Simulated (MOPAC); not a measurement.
**Frequency calculation, with input and output: InH$_{2}$S$_{2}$F (part 1 of 2)**

The run: frequency calculation of InH$_{2}$S$_{2}$F, SMILES [F][In]([SH])[SH]. Method and program: PM6-DH2, closed shell, dispersion DH2, COSMO solvent methanol (MOPAC 23.2.5).

The geometry was optimised with PM6-DH2.

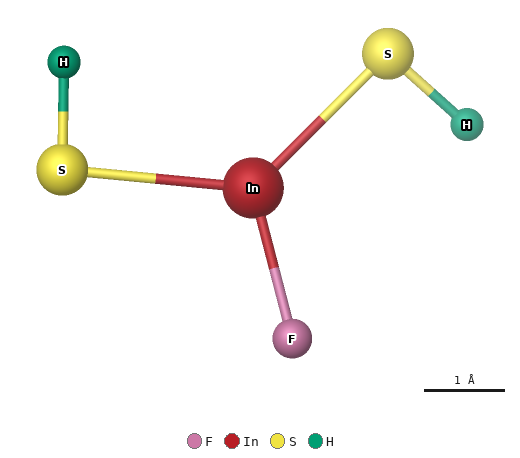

*The structure (ball-and-stick view, seen on its broad side). Sticks mark near contacts.*

Bond lengths as drawn: F–In 1.97 Å, H–S 1.36 Å and In–S 2.43 Å.

**The input (job.mop)**
```
PM6-DH2 EPS=32.6 FORCE PRECISE THERMO(200,400,100) SINGLET AUX(PRECISION=6) THREADS=1
FH2InS2

F -0.922277 1 -2.081993 1 0.533001 1
In -0.239831 1 -0.289591 1 0.061895 1
S 2.146295 1 0.138924 1 -0.042219 1
S -2.109034 1 1.214432 1 -0.324104 1
H 2.494141 1 -1.173697 1 0.043604 1
H -1.342602 1 2.337887 1 -0.377275 1
```

Hardware: 1 thread of Arm Neoverse N1, 98 GiB of memory available, shared host.

Run as:
```bash
mopac job.mop
```

**The program's output**
```
MOPAC v23.2.5
PM6-DH2 CALCULATION RESULTS

 *  PM6-DH2    - CORRECT DISPERSION AND HYDROGEN BOND TERMS USING PM6-DH2
 *  SINGLET    - SPIN STATE DEFINED AS A SINGLET
 *  EPS=32.6   - USE COSMO IMPLICIT SOLVATION MODEL
 *  PRECISE    - TIGHTER CRITERIA TO BE USED
 *  FORCE      - FORCE CALCULATION SPECIFIED
 *  THREADS=1  - MULTI-THREADING NOT USED
 *  AUX        - OUTPUT AUXILIARY INFORMATION
 *  THERMO     - THERMODYNAMIC QUANTITIES TO BE CALCULATED
PM6-DH2 EPS=32.6 FORCE PRECISE THERMO(200,400,100) SINGLET AUX(PRECISION=6) THREADS=1
 FH2InS2

   ATOM   CHEMICAL          X               Y               Z
  NUMBER   SYMBOL      (ANGSTROMS)     (ANGSTROMS)     (ANGSTROMS)

     1       F         -0.92227700  *  -2.08199300  *   0.53300100  *
     2      In         -0.23983100  *  -0.28959100  *   0.06189500  *
     3       S          2.14629500  *   0.13892400  *  -0.04221900  *
     4       S         -2.10903400  *   1.21443200  *  -0.32410400  *
     5       H          2.49414100  *  -1.17369700  *   0.04360400  *
     6       H         -1.34260200  *   2.33788700  *  -0.37727500  *

          CARTESIAN COORDINATES

    NO.       ATOM           X           Y           Z

     1         F         -0.9223     -2.0820      0.5330
     2        In         -0.2398     -0.2896      0.0619
     3         S          2.1463      0.1389     -0.0422
     4         S         -2.1090      1.2144     -0.3241
     5         H          2.4941     -1.1737      0.0436
     6         H         -1.3426      2.3379     -0.3773

           Empirical Formula: H2 F In S2  =     6 atoms

      MOLECULAR POINT GROUP   :   C1

 SINGLET STATE CALCULATION

      RHF CALCULATION, NO. OF DOUBLY OCCUPIED LEVELS = 12

          *********************************************
          *                                           *
          *                 WARNING                   *
          *                                           *
          *********************************************

          Dispersion parameters missing for Indium

          *********************************************
          *                                           *
          *              END OF WARNING               *
          *                                           *
          *********************************************

          HEAT OF FORMATION =     -84.171252 KCALS/MOLE

          CARTESIAN COORDINATE DERIVATIVES

   NUMBER  ATOM         X            Y            Z

     1       F     -0.033820    -0.201636    -0.282851
     2      In      0.255396    -0.071093     0.409894
     3       S     -0.546111     0.215909    -0.526862
     4       S      0.374449    -0.043525     0.335913
     5       H      0.159010     0.054965     0.461278
     6       H     -0.208917     0.045383    -0.397371

 DIPOLE           X         Y         Z       TOTAL
 POINT-CHG.     2.549     2.416     0.039     3.512
 HYBRID        -0.323    -0.514     0.002     0.607
 SUM            2.226     1.902     0.041     2.929

          GRADIENT NORM =   1.29699

                              **** WARNING ****

           GRADIENT IS VERY LARGE FOR A THERMO CALCULATION
           RESULTS ARE LIKELY TO BE INACCURATE IF THERE ARE
           ANY LOW-LYING VIBRATIONS (LESS THAN ABOUT 400CM-1)
           GRADIENT NORM SHOULD BE LESS THAN ABOUT 1.0 FOR THERMO
           TO GIVE ACCURATE RESULTS

          TIME FOR SCF CALCULATION =    0.02

          TIME FOR DERIVATIVES     =    0.01

          MOLECULAR WEIGHT =  199.95

          ROTATIONAL CONSTANTS IN CM(-1)

          A =    0.11871984   B =    0.05232005   C =    0.03633280

           PRINCIPAL MOMENTS OF INERTIA IN UNITS OF 10**(-40)*GRAM-CM**2

          A =      235.7883   B =      535.0292   C =      770.4540

          ORIENTATION OF MOLECULE IN FORCE CALCULATION

    NO.       ATOM         X         Y         Z

     1          F      -2.1273    0.0281    0.0029
     2         In      -0.1523    0.0281    0.0029
     3          S       1.0860    2.1149    0.0029
     4          S       0.6589   -2.2625   -0.0152
     5          H      -0.0056    2.8865    0.2566
     6          H       1.9560   -1.9225   -0.2480

    FIRST DERIVATIVES WILL BE USED IN THE CALCULATION OF SECOND DERIVATIVES

          ESTIMATED TIME TO COMPLETE CALCULATION =        1.69 SECONDS

    FOR POINT-GROUP C1   THERE ARE   1 UNIQUE SYMMETRY FUNCTIONS.

 STEP:   1 TIME =     0.04 SECS, INTEGRAL =      0.04 TIME LEFT: 172799.94
 STEP:   2 TIME =     0.05 SECS, INTEGRAL =      0.09 TIME LEFT: 172799.89
 STEP:   3 TIME =     0.05 SECS, INTEGRAL =      0.14 TIME LEFT: 172799.84
 STEP:   4 TIME =     0.04 SECS, INTEGRAL =      0.18 TIME LEFT: 172799.80
 STEP:   5 TIME =     0.05 SECS, INTEGRAL =      0.23 TIME LEFT: 172799.75
 STEP:   6 TIME =     0.06 SECS, INTEGRAL =      0.29 TIME LEFT: 172799.69
 STEP:   7 TIME =     0.05 SECS, INTEGRAL =      0.33 TIME LEFT: 172799.64
 STEP:   8 TIME =     0.05 SECS, INTEGRAL =      0.38 TIME LEFT: 172799.60
 STEP:   9 TIME =     0.05 SECS, INTEGRAL =      0.43 TIME LEFT: 172799.54
 STEP:  10 TIME =     0.05 SECS, INTEGRAL =      0.48 TIME LEFT: 172799.49
 STEP:  11 TIME =     0.04 SECS, INTEGRAL =      0.53 TIME LEFT: 172799.45
 STEP:  12 TIME =     0.06 SECS, INTEGRAL =      0.59 TIME LEFT: 172799.39
 STEP:  13 TIME =     0.05 SECS, INTEGRAL =      0.63 TIME LEFT: 172799.34
 STEP:  14 TIME =     0.05 SECS, INTEGRAL =      0.68 TIME LEFT: 172799.30
 STEP:  15 TIME =     0.05 SECS, INTEGRAL =      0.73 TIME LEFT: 172799.24
 STEP:  16 TIME =     0.05 SECS, INTEGRAL =      0.79 TIME LEFT: 172799.19
 STEP:  17 TIME =     0.05 SECS, INTEGRAL =      0.84 TIME LEFT: 172799.14
 STEP:  18 TIME =     0.05 SECS, INTEGRAL =      0.89 TIME LEFT: 172799.09

(To convert to Hartree/Bohr^2, multiply by (10^(-21) x N x a0^2)/(4.184 x 627.51) =  0.0642)

           FORCE MATRIX IN MILLIDYNES/ANGSTROM

                  F  1      In  2       S  3       S  4       H  5       H  6
 ------------------------------------------------------------------------------
     F    1   4.590589
    In    2   4.534854   7.481874
     S    3   0.064506   2.787756   4.998764
     S    4   0.065705   2.737722   0.051448   4.990764
     H    5   0.008205   0.190017   3.857173   0.018619   3.895812
     H    6   0.018950   0.184644   0.010360   3.865482   0.005586   3.906736

          HEAT OF FORMATION =     -84.171252 KCALS/MOLE

          ZERO POINT ENERGY      12.511 KCAL/MOL

           NORMAL COORDINATE ANALYSIS (Total motion = 1 Angstrom)

   Root No.       1         2         3         4         5         6         7         8

                 1 A       2 A       3 A       4 A       5 A       6 A       7 A       8 A

                  70.1      87.7     100.3     178.2     195.2     403.1     464.0     673.0

           1   -0.0719   -0.0094   -0.0013   -0.0011    0.0013    0.0654    0.0145   -0.0170
           2   -0.0289    0.3359   -0.2191   -0.0044   -0.0073   -0.0021    0.0051   -0.0011
           3    0.0141   -0.1263   -0.2197    0.0227   -0.0178   -0.0000    0.0004    0.0005
           4   -0.0727   -0.0110   -0.0010   -0.0012    0.0004    0.0430    0.0066    0.0030
           5    0.0115   -0.0509    0.0335    0.0010    0.0012   -0.0042    0.1061    0.0026
           6   -0.0072    0.0616    0.1074   -0.0075   -0.0012   -0.0004    0.0006    0.0000
           7    0.1433   -0.0678    0.0580    0.0020   -0.0016   -0.1082   -0.1048    0.0155
           8   -0.1191   -0.0152   -0.0040   -0.0009    0.0033   -0.1919   -0.1791    0.0068
           9    0.0091   -0.0809   -0.1320   -0.0066   -0.0142   -0.0009   -0.0002   -0.0013
          10    0.1491    0.1111   -0.0571   -0.0016   -0.0014   -0.0781    0.0730   -0.0037
          11    0.0878   -0.0033    0.0120    0.0005   -0.0003    0.2091   -0.1906   -0.0177
          12    0.0114   -0.0713   -0.1265   -0.0093    0.0197    0.0024   -0.0021    0.0012
          13    0.2319   -0.0536    0.1106    0.0495    0.0849   -0.1307   -0.1021   -0.2741
          14    0.0121   -0.0569    0.0423   -0.0406   -0.0751   -0.2170   -0.1631   -0.3875
          15   -0.0133    0.1140   -0.0439    0.3268    0.6132    0.0041   -0.0055   -0.0098
          16    0.0977    0.1112   -0.0036    0.1022   -0.0566   -0.0670    0.0850   -0.1210
          17    0.2201    0.1097    0.0097    0.0271   -0.0182    0.1825   -0.2605    0.4533
          18   -0.0831    0.0963    0.1671    0.6106   -0.3153    0.0008   -0.0056    0.0000

   Root No.       9        10        11        12

                 9 A      10 A      11 A      12 A

                 683.3     697.3    2597.7    2601.9

           1    0.0948    0.1667    0.0000   -0.0000
           2   -0.0010    0.0001    0.0000    0.0001
           3    0.0002    0.0002   -0.0001    0.0000
           4   -0.0119   -0.0326    0.0000   -0.0001
           5    0.0003   -0.0005    0.0002    0.0001
           6   -0.0009    0.0008    0.0000    0.0000
           7   -0.0129    0.0191   -0.0206    0.0037
           8   -0.0048    0.0135    0.0145   -0.0026
           9    0.0013   -0.0012    0.0047   -0.0008
          10   -0.0041    0.0042   -0.0044   -0.0244
          11   -0.0200    0.0095   -0.0012   -0.0065
          12    0.0016   -0.0014    0.0008    0.0044
          13    0.2276   -0.2566    0.6522   -0.1176
          14    0.3230   -0.3606   -0.4764    0.0861
          15    0.0059   -0.0138   -0.1495    0.0270
          16   -0.1207    0.0843    0.1418    0.7855
          17    0.4478   -0.3129    0.0349    0.1951
          18    0.0015    0.0006   -0.0253   -0.1400

           MASS-WEIGHTED COORDINATE ANALYSIS (NORMAL COORDINATES)

   Root No.       1         2         3         4         5         6         7         8

                 1 A       2 A       3 A       4 A       5 A       6 A       7 A       8 A

                  70.1      87.7     100.3     178.2     195.2     403.1     464.0     673.0

           1   -0.1826   -0.0201   -0.0026   -0.0065    0.0081    0.1512    0.0312   -0.1073
           2   -0.0735    0.7168   -0.4445   -0.0268   -0.0442   -0.0048    0.0109   -0.0072
           3    0.0357   -0.2696   -0.4456    0.1371   -0.1075   -0.0000    0.0010    0.0029
           4   -0.4537   -0.0579   -0.0049   -0.0186    0.0054    0.2442    0.0349    0.0465
           5    0.0716   -0.2669    0.1673    0.0143    0.0177   -0.0237    0.5593    0.0410
           6   -0.0448    0.3230    0.5358   -0.1117   -0.0177   -0.0025    0.0034    0.0003
           7    0.4729   -0.1880    0.1529    0.0156   -0.0127   -0.3251   -0.2920    0.1273
           8   -0.3928   -0.0421   -0.0105   -0.0068    0.0259   -0.5766   -0.4989    0.0561
           9    0.0299   -0.2244   -0.3478   -0.0522   -0.1116   -0.0027   -0.0005   -0.0104
          10    0.4921    0.3079   -0.1506   -0.0129   -0.0108   -0.2347    0.2034   -0.0307
          11    0.2898   -0.0091    0.0317    0.0036   -0.0023    0.6282   -0.5310   -0.1450
          12    0.0375   -0.1976   -0.3333   -0.0733    0.1544    0.0071   -0.0057    0.0101
          13    0.1357   -0.0264    0.0517    0.0688    0.1179   -0.0696   -0.0504   -0.3989
          14    0.0071   -0.0280    0.0198   -0.0565   -0.1043   -0.1156   -0.0805   -0.5638
          15   -0.0078    0.0560   -0.0205    0.4550    0.8516    0.0022   -0.0027   -0.0143
          16    0.0572    0.0546   -0.0017    0.1423   -0.0786   -0.0357    0.0420   -0.1760
          17    0.1288    0.0539    0.0045    0.0377   -0.0253    0.0972   -0.1287    0.6595
          18   -0.0486    0.0473    0.0781    0.8499   -0.4378    0.0004   -0.0028    0.0001

   Root No.       9        10        11        12
```

Time and hardware: the MOPAC run behind this (6 atoms in its input) took 0.95 s (wall time) on one thread of Arm Neoverse N1. The machine was shared with other jobs, which can slow a run.
